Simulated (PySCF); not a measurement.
# NMR shielding calculation, with input and output: C4H10BNO

System: C4H10BNO, SMILES CC#[N+][BH2-]COC.
Method: GIAO PBE0/pcSseg-1 NMR shielding, non-relativistic, IEF-PCM acetonitrile (PySCF 2.14.0).

The geometry comes from this level: PBE0-D3(BJ)/def2-SVP. It belongs to a series of runs on one base structure; here: solvent acetonitrile. Figures and captions count atoms from 1; the log counts them from 0 in places.

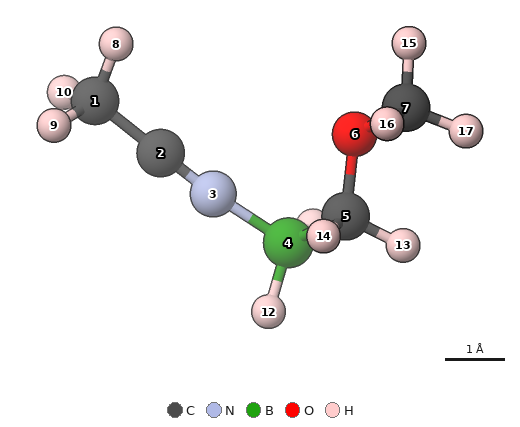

Figure 1. The input geometry (ball-and-stick view, seen at a tilt; atoms are numbered from 1 in the order of the input).

### The input
```
{"job": {"kind": "nmr", "xc": "PBE0", "basis": "pcSseg-1", "solvent": "acetonitrile", "pop": true}, "charge": 0, "multiplicity": 1}
C      3.209649     0.883448     0.178494
C      2.004084     0.425838    -0.476227
N      1.046321     0.049315    -0.988202
B     -0.297703    -0.454017    -1.546735
C     -1.441817     0.152324    -0.581130
O     -1.162207    -0.151308     0.768859
C     -2.139080     0.284661     1.650307
H      3.055615     0.889435     1.267398
H      3.460431     1.900717    -0.155001
H      4.045679     0.210664    -0.060929
H     -0.210560    -1.675312    -1.498512
H     -0.369795    -0.046926    -2.700689
H     -2.420605    -0.277553    -0.882456
H     -1.542809     1.254540    -0.699672
H     -1.834657     0.011721     2.672752
H     -2.281087     1.386048     1.611389
H     -3.126576    -0.179816     1.447399
```

The first line tells a small driver script what to run in PySCF; the rest is the geometry in Å.

Hardware: 1 CPU thread, shared host.

Run as:
```bash
OMP_NUM_THREADS=1 python <driver script> task.json out
```

### Output
```
coarse grid: 13784 points
cycle   1  E = -312.6998124445  dE =  7.069e-01  |g| = 6.140e-01  |ddm| = 3.426e+00
cycle   2  E = -312.5845056773  dE =  1.153e-01  |g| = 9.924e-01  |ddm| = 1.362e+00
cycle   3  E = -312.7812270773  dE = -1.967e-01  |g| = 1.780e-01  |ddm| = 8.213e-01
cycle   4  E = -312.7868543594  dE = -5.627e-03  |g| = 6.899e-02  |ddm| = 1.246e-01
cycle   5  E = -312.7877374674  dE = -8.831e-04  |g| = 1.607e-02  |ddm| = 4.598e-02
cycle   6  E = -312.7877925468  dE = -5.508e-05  |g| = 3.689e-03  |ddm| = 1.401e-02
cycle   7  E = -312.7877953779  dE = -2.831e-06  |g| = 8.027e-04  |ddm| = 2.731e-03
final grid: 131960 points
cycle   8  E = -312.8368340641  dE = -3.208e-05  |g| = 1.144e-02  |ddm| = 2.631e-02
cycle   9  E = -312.8368174772  dE =  1.659e-05  |g| = 1.525e-02  |ddm| = 1.570e-02
cycle  10  E = -312.8368595179  dE = -4.204e-05  |g| = 1.522e-03  |ddm| = 9.196e-03
cycle  11  E = -312.8368600046  dE = -4.867e-07  |g| = 3.295e-04  |ddm| = 1.244e-03
cycle  12  E = -312.8368600206  dE = -1.597e-08  |g| = 1.911e-04  |ddm| = 2.739e-04
cycle  13  E = -312.8368600279  dE = -7.290e-09  |g| = 3.699e-05  |ddm| = 1.274e-04
cycle  14  E = -312.8368600282  dE = -3.332e-10  |g| = 5.917e-06  |ddm| = 3.595e-05
```

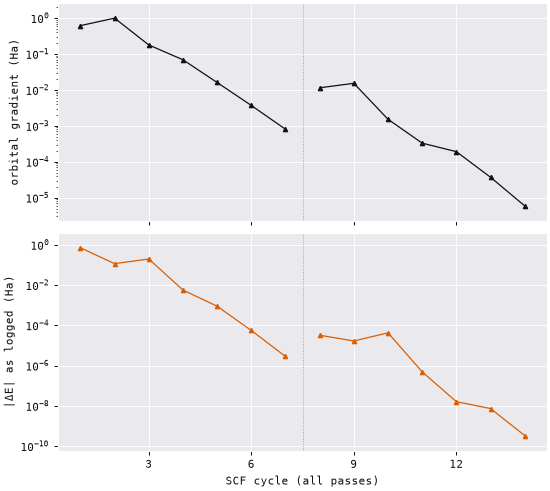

Figure 2. Convergence of the self-consistent field: orbital gradient and size of the energy change against the SCF cycle. The dotted line marks the change from a coarse to the final integration grid. The first 7 cycles use a coarse grid, the final grid takes over at cycle 8, and the field converges after 14 cycles in all.

```
converged SCF energy = -312.8368600282

GIAO shielding tensors (ppm)
atom      isotropic    diamagn.    paramagn.     s11        s22        s33       span
  0 C      182.784     248.839     -66.055    173.237    173.425    201.689     28.453
  1 C       60.508     272.565    -212.057    -40.642    -36.592    258.758    299.400
  2 N       49.537     333.346    -283.808    -95.070    -87.820    331.502    426.573
  3 B      128.263     186.728     -58.465    115.266    128.730    140.794     25.527
  4 C      115.091     247.942    -132.851     78.700     95.773    170.800     92.099
  5 O      323.772     402.052     -78.280    308.514    315.489    347.314     38.800
  6 C      122.442     242.839    -120.397     91.201     92.708    183.416     92.214
  7 H       28.638      28.891      -0.253     23.543     27.004     35.368     11.826
  8 H       28.688      25.185       3.503     23.889     26.239     35.937     12.048
  9 H       28.667      24.378       4.289     23.814     26.159     36.030     12.216
 10 H       29.328      30.443      -1.115     26.065     29.307     32.613      6.548
 11 H       29.519      29.418       0.101     26.314     29.549     32.694      6.381
 12 H       28.607      30.916      -2.310     25.562     27.397     32.861      7.298
 13 H       28.407      32.323      -3.916     24.861     27.042     33.318      8.457
 14 H       27.533      29.345      -1.812     23.512     25.011     34.075     10.563
 15 H       28.099      29.335      -1.236     24.326     26.001     33.971      9.644
 16 H       28.090      28.213      -0.123     24.281     25.757     34.234      9.953
```

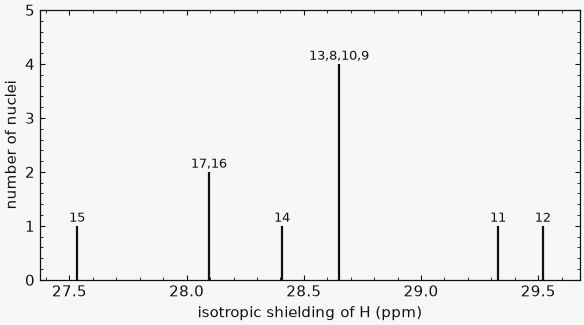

Figure 3. Isotropic shieldings of the hydrogen nuclei in this fixed geometry, labelled by atom number; shielding grows to the right, so chemical shift grows to the left. The least shielded is H15 (27.5 ppm), the most shielded H12 (29.5 ppm).

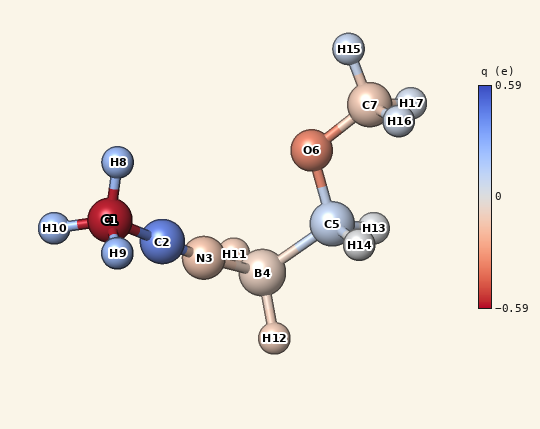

Figure 4. ESP-fitted charges, as the colour of each atom (ball-and-stick view, seen at a tilt; atoms are numbered from 1 in the order of the input). By element: C −0.56 to +0.44, N −0.15, B −0.09, O −0.38 and H −0.13 to +0.24 e.

### Key numbers

```csv
quantity,value
outcome,converged
total energy,−312.836860 hartree
HOMO,−7.08 eV
LUMO,−0.07 eV
dipole moment,8.26 D
"isotropic shielding, C",60.5 to 182.8 ppm
"isotropic shielding, N",49.5 ppm
"isotropic shielding, B",128.3 ppm
"isotropic shielding, O",323.8 ppm
"isotropic shielding, H",27.5 to 29.5 ppm
wall time,68 s
peak memory,0.94 GiB
```

Hardware: one thread of Intel Xeon at 2.5 GHz. The machine was shared with other jobs.
